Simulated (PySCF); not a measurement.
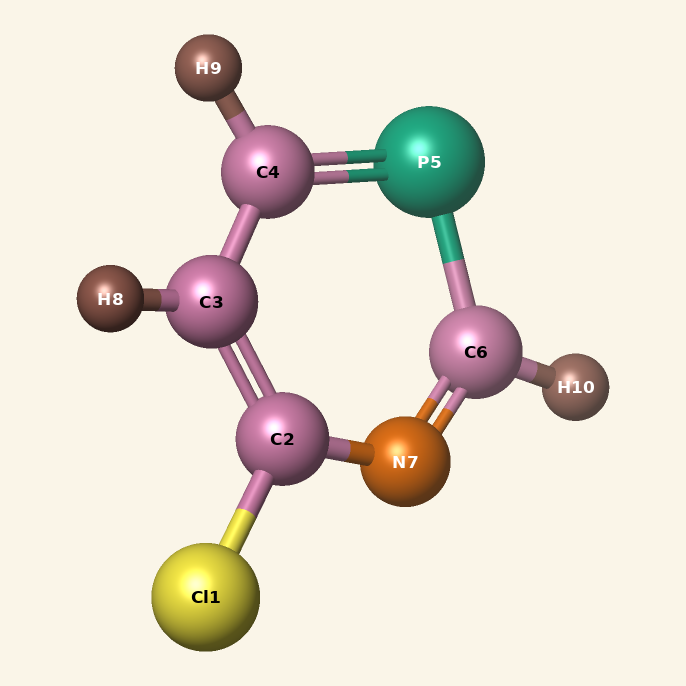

Computed geometry: GFN2-xTB optimisation. No frequency run is at hand to confirm it as a minimum. Properties computed with B3LYP/pcJ-1 indirect spin-spin coupling, non-relativistic, gas phase (PySCF 2.14.0). Isotopes: 13C, 1H, 15N, 31P.

Give the spin–spin coupling constants of these pairs, with the number of bonds between them: C2/N7, C4/P5, P5/C6, C3/P5, C3/N7, P5/N7, P5/H9, P5/H10, N7/H10, C2/P5, P5/H8, N7/H8.

```tsv
pair	bonds apart	J (Hz)
C2, N7	1	−8.7
C4, P5	1	−76.6
P5, C6	1	−92.7
C3, P5	2	−11.4
C3, N7	2	2.2
P5, N7	2	0.7
P5, H9	2	40.0
P5, H10	2	65.1
N7, H10	2	−11.1
C2, P5	3	30.8
P5, H8	3	4.5
N7, H8	3	−0.9
```

The geometry is semi-empirical. Around P such bond lengths and angles can be off by a tenth of an ångström or more and by several degrees, and values that hang on the shape move with them.

Cost: the B3LYP/pcJ-1 indirect spin-spin coupling run behind this (10 atoms in its input) took 92 s of wall time on one thread (processor not recorded).
